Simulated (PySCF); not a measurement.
**C6H6FO2 (doublet): density, localisation and related maps**

The calculation's input:

```
{"job": {"kind": "epr", "basis": "pcH-1"}, "charge": 0, "multiplicity": 2}
C      1.731600    -0.283500     0.532095
C      0.585658    -0.118393    -0.458606
C     -0.005186     1.311019    -0.338335
O      0.639022     2.325961    -0.488539
C     -1.363183     1.199841     0.042214
C     -1.790185    -0.134481     0.169531
O     -2.877878    -0.561836     0.485613
C     -0.581346    -1.052258    -0.229999
F     -0.912865    -1.749659    -1.360745
H      1.367980    -0.223791     1.556023
H      2.216122    -1.246731     0.387907
H      2.462708     0.506476     0.378236
H      0.949793    -0.221829    -1.485418
H     -2.002309     2.046508     0.222308
H     -0.424343    -1.789337     0.565803
```

Run with:

```sh
OMP_NUM_THREADS=1 python probes_run.py task.json out
```

Geometry: GFN2-xTB.

Computed with PySCF, UKS B3LYP, pcH-1 on C F H O, non-relativistic, mean-field spin-orbit, GIAO.

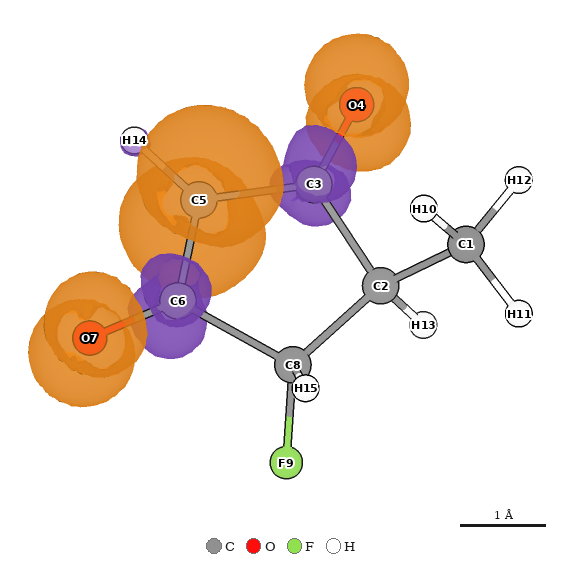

Figure 1. Isosurfaces of the spin density (α minus β) at +0.03 (orange) and −0.03 e/Å³ (purple), seen at a tilt.

Question: Describe the spin distribution.

Answer: The unpaired spin (1 electron) lies mostly on C5 (about 0.5), O7 (about 0.3) and O4 (about 0.2), in electrons by Hirshfeld's partition.

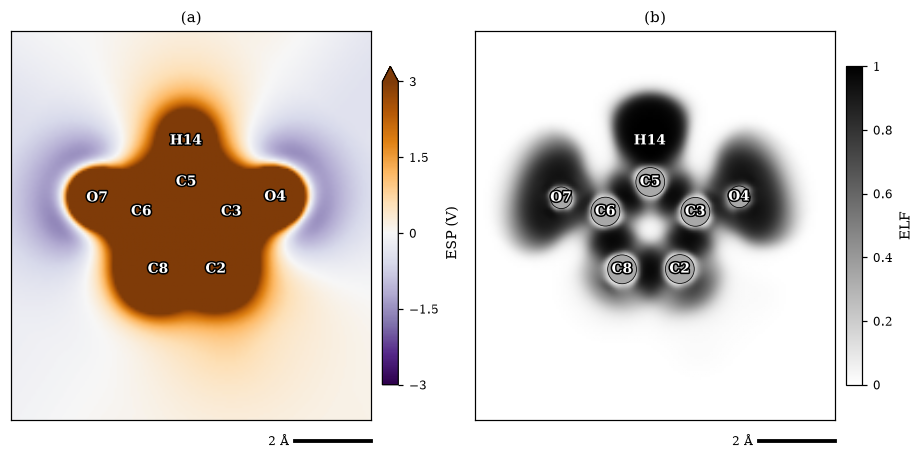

Figure 2. (a) electrostatic potential; (b) ELF on the plane of atoms O4, C3 and C5. Grey discs cover the atomic cores in the ELF map.

Question: Interpret the plot.

Answer:
- The plane passes through C, O and H nuclei.
- C–O (1.21 Å): the ELF peaks at about 0.85 between the atoms: a multiple bond.
- C–C (1.41 Å): the ELF peaks at about 0.95 between the atoms: a covalent bond.
- C–H (1.08 Å): the ELF climbs to about 1 towards the hydrogen, as it does in any bond to H: a covalent bond by its length.
- C–C (1.51 Å): the ELF peaks at about 0.95 between the atoms; a shared electron pair.
- C–C (1.57 Å): the ELF peaks at about 0.95 between the atoms, as expected for a shared electron pair.
- The ELF also peaks beside O7 and O4, away from the bonds: non-bonding electrons, paired or unpaired.
- In this plane, outside the dense part of the molecule, the potential is most negative (−1.6 V) near O7.

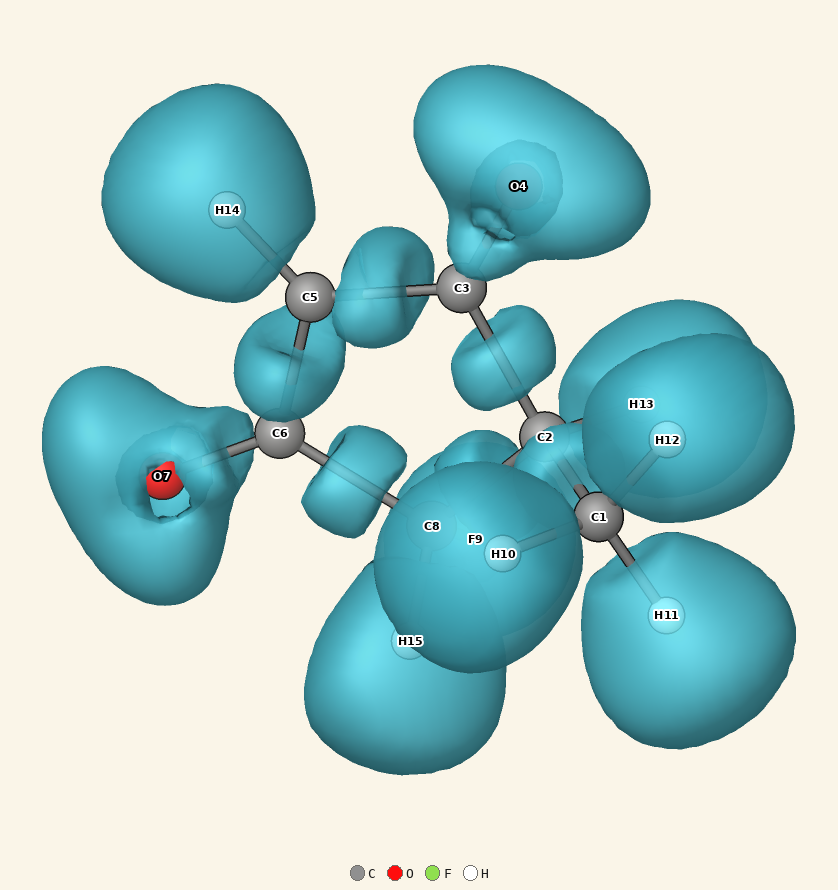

Figure 3. Isosurface of the ELF at 0.75 (cyan), seen at a tilt. Only the valence region is drawn (cores and ρ < 0.01 e/Å³ removed).

Question: What do the ELF domains correspond to?

Answer: The ELF exceeds this value in six regions between bonded C–C atoms (shared pairs), six regions around hydrogen nuclei, one region on F in which the atom's valence shell and bonds are merged and two regions on O in which the atom's valence shell and bonds are merged. Along the contacts the grid gives the following. C–F (1.37 Å): the ELF peaks at about 0.85 between the atoms; a shared but strongly polarised pair.

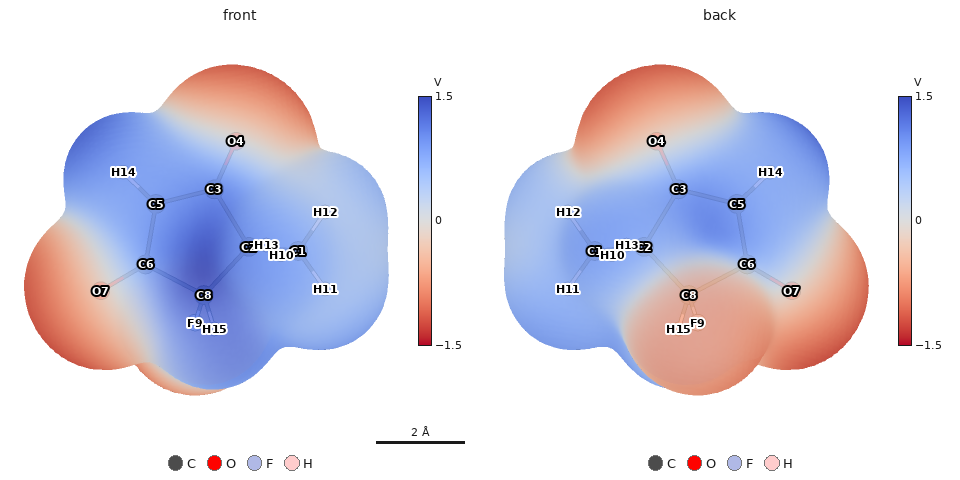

Figure 4. The molecular electrostatic potential painted on the density surface at 0.001 e/bohr³, seen from the front and from behind; red is negative and blue positive.

Question: Describe the electrostatic potential map.

Answer: The most negative region (about −1.2 V, or −28 kcal/mol for a unit charge) lies over O7, the most positive (about +1.4 V, or +32 kcal/mol for a unit charge) over C5, C6, C8 and H10. O7 is a likely acceptor of a hydrogen bond.

Cost: the PySCF run behind this (15 atoms in its input) needed 94 s (wall time) on one thread of Arm Neoverse V2, with a peak memory of 1.1 GiB. The host was shared with other jobs, which can slow a run.
